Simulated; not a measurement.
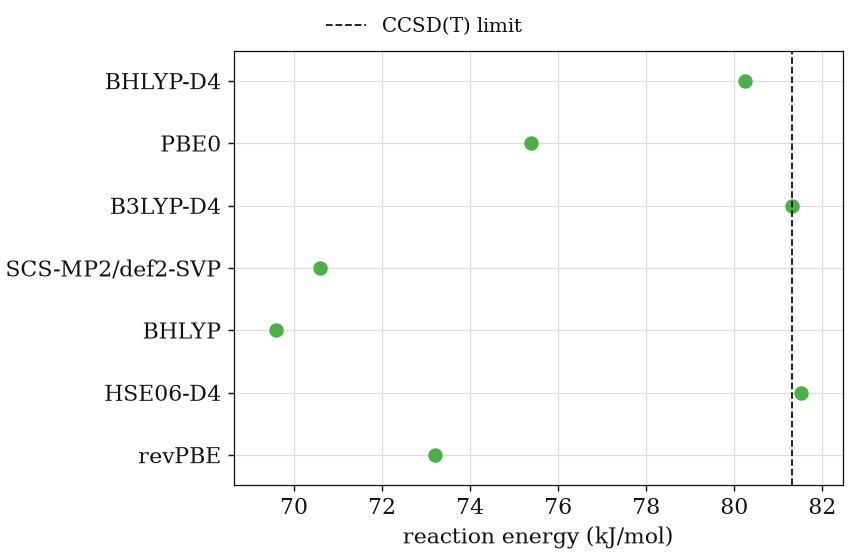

Electronic reaction energy of SiNH₃OBrCl (N[Si](O)(Cl)Br) + H₂ ([H][H]) → SiNH₄OBr (N[SiH](O)Br) + HCl (Cl) (SMILES in brackets) at several levels (functionals in def2-TZVPP unless a basis is named), isolated molecules at PBE0-D4 triple-zeta geometries, minima by their frequencies, no zero-point or thermal terms. The line is frozen-core CCSD(T) at the basis limit (MP2 extrapolated from triple and quadruple zeta, plus CCSD(T) less MP2 in a smaller set). No dispersion term is added to PBE0, BHLYP and revPBE. The distance of SCS-MP2/def2-SVP to the limit includes basis error. The limit lies 5.3 kJ/mol from CCSD(T)/def2-TZVPP, so the line itself is uncertain by a part of that.

What do zero-point energy and temperature add?

Zero-point change 8.7 kJ/mol; at 298.15 K and 1 bar the CCSD(T) limit plus thermal terms gives an enthalpy of reaction of 87.1 and a free energy of 78.7 kJ/mol (harmonic PBE0-D4 modes, ideal gas).

What range do the values span, the line included?

From 69.6 kJ/mol (BHLYP) to 81.5 kJ/mol (HSE06-D4).

Note: no scalar relativity up to krypton; outer-core shells are correlated without core-valence functions, which makes the correlated values less sure.
